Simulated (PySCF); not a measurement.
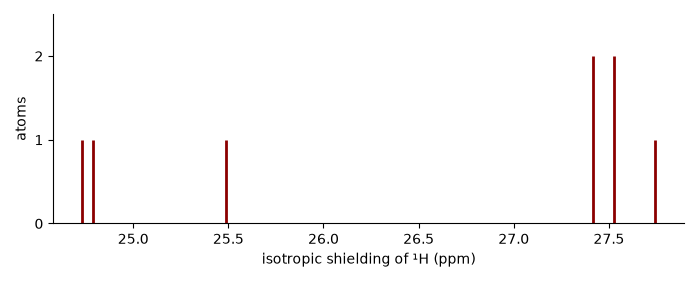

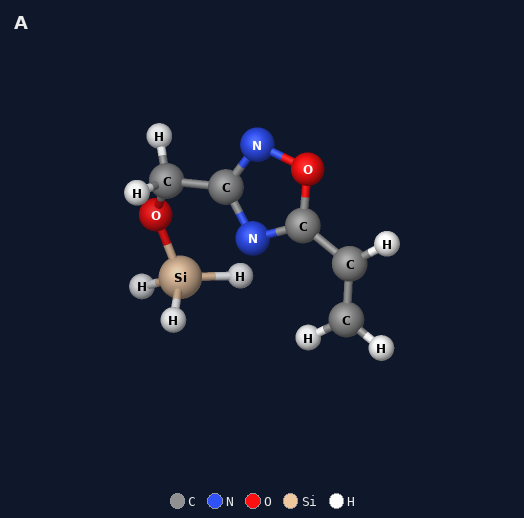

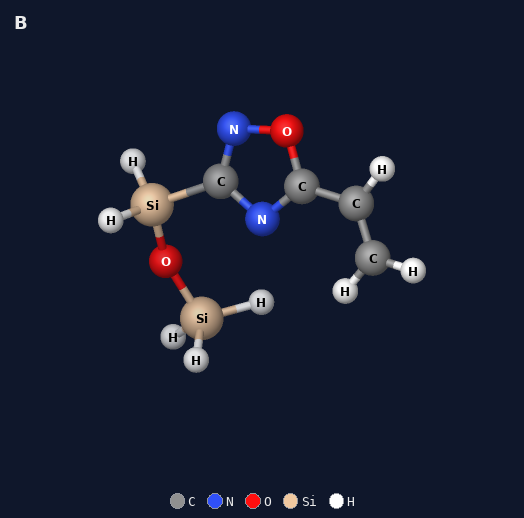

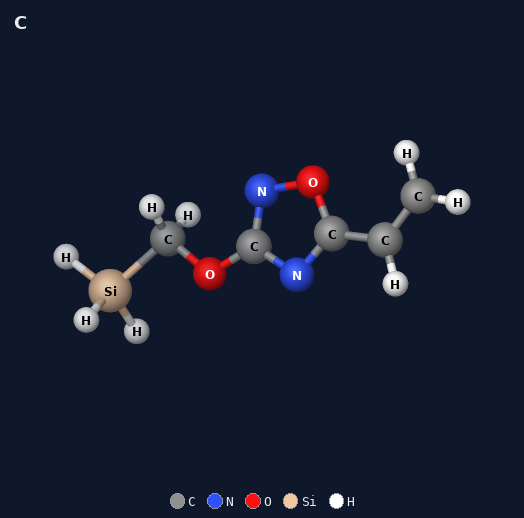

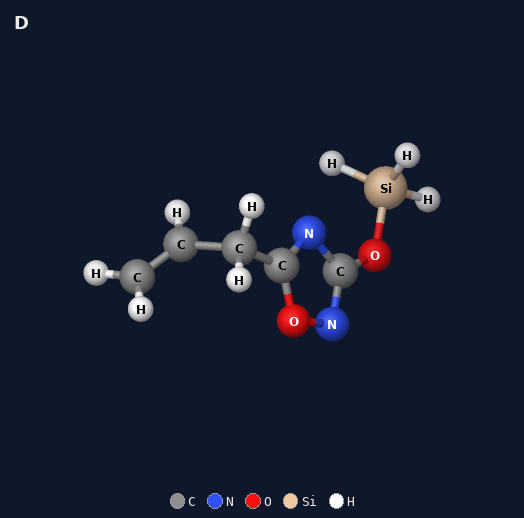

The sticks are computed shieldings of one of the molecules, for one fixed geometry (GFN2-xTB) without averaging over rotations. Low shielding means a high chemical shift. Method: GIAO PBE0/pcSseg-1 NMR shielding, non-relativistic, gas phase (PySCF 2.14.0).

**Which molecule gives this pattern?**

C, `C=Cc1nc(OC[SiH3])no1`. Its 8 H atoms give lines at 24.73, 24.79, 25.49, 27.42 (2 atoms), 27.53 (2 atoms), 27.74 ppm.

The geometry is semi-empirical. Around Si such bond lengths and angles can be off by a tenth of an ångström or more and by several degrees, and values that hang on the shape move with them.

Cost: 4 timed runs behind this (PBE0/pcSseg-1 NMR shielding; inputs of 18 atoms) needed 81 to 94 s of wall time each, on one thread of Arm Neoverse N1. The hosts were shared with other jobs, which can slow a run.
